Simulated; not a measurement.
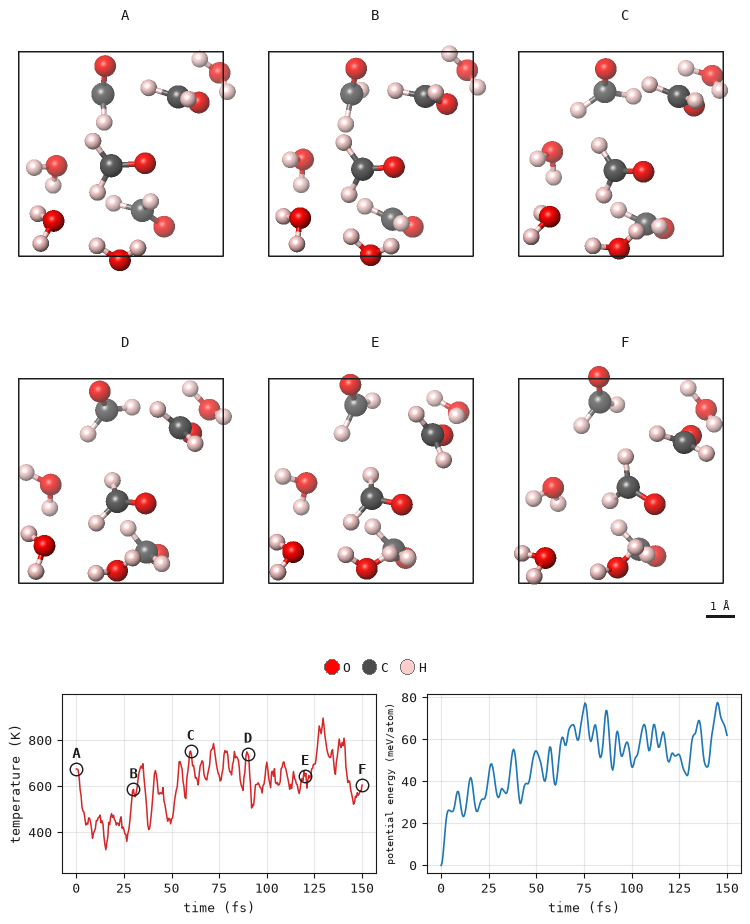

A Born-Oppenheimer molecular dynamics run of a periodic cell with 4 H2CO + 4 H2O at 0.797 g/cm³, 150 fs long. Frames (A at 0 fs, B at 30 fs, C at 60 fs, D at 90 fs, E at 120 fs, F at 150 fs) and the history of the run. Style: ball-and-stick. Shown: the simulation cell, along the b axis. Atoms that leave the cell re-enter on the other side.

All numbers below come from DFT PBEsol, scalar-relativistic, plane waves, PAW. Run with plane-wave cutoff 420 eV; k-point mesh 1 × 1 × 1; Fermi-Dirac smearing 0.02 eV; Langevin thermostat (NVT); set temperature 700 K; time step 0.5 fs; friction 0.02 per fs.

Question: What happens in this trajectory?

Answer: Root-mean-square distances from the starting positions over the second half, with the common drift of all atoms taken out: H 0.94 Å, C 0.61 Å, O 0.53 Å. The heavy atoms stay within a fraction of a molecule's size of their starting places; so short a run doesn't tell a liquid from a solid. Over the second half the temperature averages 666 K (spread ±79 K). The potential energy in the second half lies on average 58.7 meV per atom above the first frame.

Limits of the set-up: the periodic images lie only 7.4 Å apart, so the values are limited by the cell's size.

Time and hardware: a run of the PBEsol dynamics calculation behind this (28 atoms in its input) took 8.7 min (wall time) on one thread of Arm Neoverse V1. The command was `dft run input.yaml --threads 1 --pin off --max-ram 3072MiB --backend cpu --events-out ev --progress --plain --runs-dir out`. The host was shared, and the program was a development build.
